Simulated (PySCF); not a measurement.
```yaml
atoms:
  - { symbol: C, position_ang: [1.8741, 0.9037, 0.0295] }
  - { symbol: C, position_ang: [1.5870, -0.5174, 0.4961] }
  - { symbol: C, position_ang: [0.4609, -1.1702, -0.3162] }
  - { symbol: C, position_ang: [-0.8347, -0.4636, -0.1335] }
  - { symbol: C, position_ang: [-1.5507, 0.2627, -1.0362] }
  - { symbol: N, position_ang: [-2.6968, 0.8160, -0.5750] }
  - { symbol: C, position_ang: [-2.8877, 0.5425, 0.6599] }
  - { symbol: S, position_ang: [-1.6586, -0.4421, 1.3949] }
  - { symbol: H, position_ang: [0.9888, 1.5277, 0.1310] }
  - { symbol: H, position_ang: [2.6736, 1.3430, 0.6212] }
  - { symbol: H, position_ang: [2.1764, 0.9085, -1.0155] }
  - { symbol: H, position_ang: [1.3034, -0.5077, 1.5509] }
  - { symbol: H, position_ang: [2.4892, -1.1239, 0.3963] }
  - { symbol: H, position_ang: [0.3543, -2.2121, -0.0027] }
  - { symbol: H, position_ang: [0.7178, -1.1561, -1.3778] }
  - { symbol: H, position_ang: [-1.2746, 0.4206, -2.0631] }
  - { symbol: H, position_ang: [-3.7295, 0.8805, 1.2301] }
```

Geometry: GFN2-xTB.

These are results of wB97X-D/def2-SVPD, SCF density, gas phase (PySCF 2.14.0), not measurements.

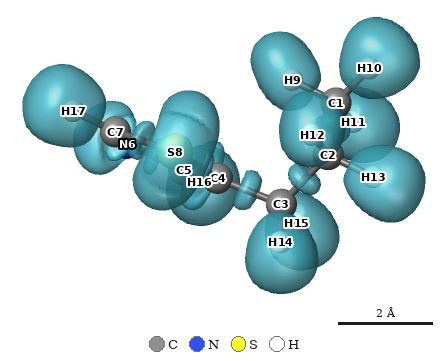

C$_{6}$H$_{9}$NS (SMILES CCCc1cncs1). Isosurface of the ELF at 0.85 (cyan), seen at a tilt. Core shells and regions of very low density are left out.

**Describe the localisation domains.**

The surface consists of four regions between bonded C–C atoms (shared pairs), two regions between bonded C–N atoms (shared pairs), two regions between bonded C–S atoms (shared pairs), nine regions around hydrogen nuclei, one lobe on N, pointing away from the bonds (lone pairs) and one lobe on S, pointing away from the bonds (lone pairs, which may merge into one lobe).

Values along some short contacts:
C–N (1.28 Å): the ELF peaks at about 0.90 between the atoms; localised, covalent bonding. C–C (1.36 Å): the ELF peaks at about 0.95 between the atoms (localised, covalent bonding).

Cost: the TDDFT wB97X-D/def2-SVPD run behind this (17 atoms in its input) took 2 min of wall time on one thread of Arm Neoverse N1, with a peak memory of 1 GiB. The host was shared with other jobs.
